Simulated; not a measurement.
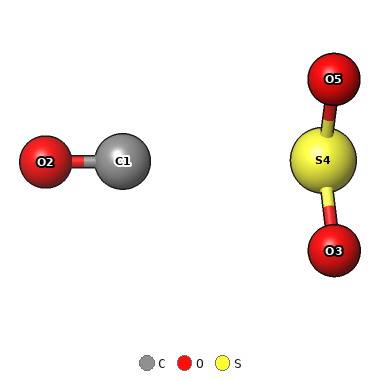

The system is the pair CO···O₂S; the picture shows the reference structure. Coordinates scanned: (1) separation of S4 and C1 along their line in the relaxed pair; (2) sideways slip of C1, O2. Nothing is relaxed (both partners rigid). The scan uses a 15 × 15 grid. Points are written as (first, second). Energies: kJ/mol, counted from the lowest grid point. Level of theory: RKS SPW92 (LDA)/def2-SVPD.

Its coordinates:

```xyz
5

C    -0.2377    0.0345   -1.6006
O    -0.2479    0.2793   -2.7063
O    -0.7235    0.7957    1.6756
S    -0.1307   -0.5001    1.2939
O     1.3399   -0.6094    1.3375
```

Range: separation of S4 and C1 along their line in the relaxed pair from 2.474 to 5.074 Å; sideways slip of C1, O2 from −1.500 to 1.500 Å.

What landscape does the calculation give?

The lowest grid point is at (2.924 Å, 0.000 Å). It is the only kind of minimum in the scanned range. The highest grid point, (2.474 Å, 1.286 Å), lies 22.3 kJ/mol above the lowest. Round the minimum the two coordinates are nearly uncoupled.

| second ↓, first → | 2.474 | 2.539 | 2.645 | 2.775 | 2.924 | 3.089 | 3.268 | 3.459 | 3.662 | 3.875 | 4.097 | 4.329 | 4.569 | 4.818 | 5.074 |
| --- | --- | --- | --- | --- | --- | --- | --- | --- | --- | --- | --- | --- | --- | --- | --- |
| 1.500 | 21.8 | 18.3 | 14.2 | 11.3 | 9.8 | 9.5 | 10.1 | 11.1 | 12.3 | 13.4 | 14.3 | 15.0 | 15.6 | 16.1 | 16.5 |
| 1.286 | 22.3 | 18.2 | 13.4 | 9.9 | 8.2 | 7.9 | 8.7 | 9.9 | 11.4 | 12.7 | 13.8 | 14.7 | 15.3 | 15.9 | 16.3 |
| 1.071 | 21.6 | 17.2 | 12.0 | 8.2 | 6.4 | 6.2 | 7.2 | 8.7 | 10.4 | 12.0 | 13.3 | 14.3 | 15.1 | 15.7 | 16.2 |
| 0.857 | 20.0 | 15.4 | 10.1 | 6.3 | 4.5 | 4.5 | 5.7 | 7.6 | 9.6 | 11.4 | 12.9 | 14.0 | 14.8 | 15.5 | 16.1 |
| 0.643 | 17.8 | 13.3 | 8.1 | 4.4 | 2.8 | 3.0 | 4.4 | 6.5 | 8.8 | 10.8 | 12.5 | 13.7 | 14.6 | 15.4 | 15.9 |
| 0.429 | 15.7 | 11.4 | 6.3 | 2.8 | 1.3 | 1.7 | 3.4 | 5.7 | 8.2 | 10.4 | 12.2 | 13.5 | 14.5 | 15.2 | 15.9 |
| 0.214 | 14.2 | 10.0 | 5.0 | 1.7 | 0.3 | 0.9 | 2.7 | 5.2 | 7.8 | 10.1 | 12.0 | 13.4 | 14.4 | 15.2 | 15.8 |
| 0.000 | 13.7 | 9.5 | 4.6 | 1.3 | 0.0 | 0.6 | 2.5 | 5.0 | 7.7 | 10.0 | 11.9 | 13.3 | 14.4 | 15.2 | 15.8 |
| −0.214 | 14.2 | 10.0 | 5.0 | 1.6 | 0.3 | 0.9 | 2.7 | 5.2 | 7.8 | 10.1 | 12.0 | 13.4 | 14.4 | 15.2 | 15.8 |
| −0.429 | 15.7 | 11.3 | 6.3 | 2.8 | 1.3 | 1.7 | 3.4 | 5.7 | 8.2 | 10.4 | 12.2 | 13.5 | 14.5 | 15.2 | 15.9 |
| −0.643 | 17.7 | 13.3 | 8.1 | 4.4 | 2.8 | 3.0 | 4.4 | 6.5 | 8.8 | 10.8 | 12.5 | 13.7 | 14.6 | 15.4 | 15.9 |
| −0.857 | 19.9 | 15.4 | 10.1 | 6.3 | 4.5 | 4.5 | 5.7 | 7.6 | 9.6 | 11.4 | 12.9 | 14.0 | 14.8 | 15.5 | 16.1 |
| −1.071 | 21.5 | 17.1 | 11.9 | 8.2 | 6.4 | 6.2 | 7.2 | 8.7 | 10.5 | 12.0 | 13.3 | 14.3 | 15.1 | 15.7 | 16.2 |
| −1.286 | 22.2 | 18.1 | 13.3 | 9.9 | 8.2 | 7.9 | 8.7 | 10.0 | 11.4 | 12.7 | 13.8 | 14.7 | 15.4 | 15.9 | 16.4 |
| −1.500 | 21.7 | 18.3 | 14.2 | 11.3 | 9.8 | 9.5 | 10.1 | 11.1 | 12.3 | 13.4 | 14.3 | 15.0 | 15.6 | 16.1 | 16.5 |

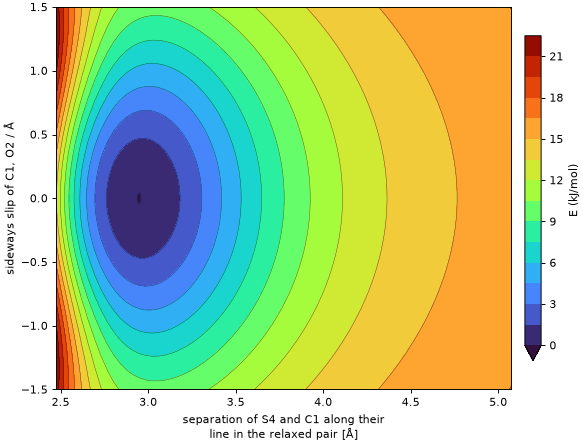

Drawn: filled contours. Between grid points the surface is interpolated.

Each point was launched as `dft run input.yaml --threads 1 --pin off --max-ram 2560MiB --backend cpu --events-out ev --progress --plain --runs-dir out`. The whole map (225 points run) took 13 min on 1 thread of Arm Neoverse N1 (shared host).
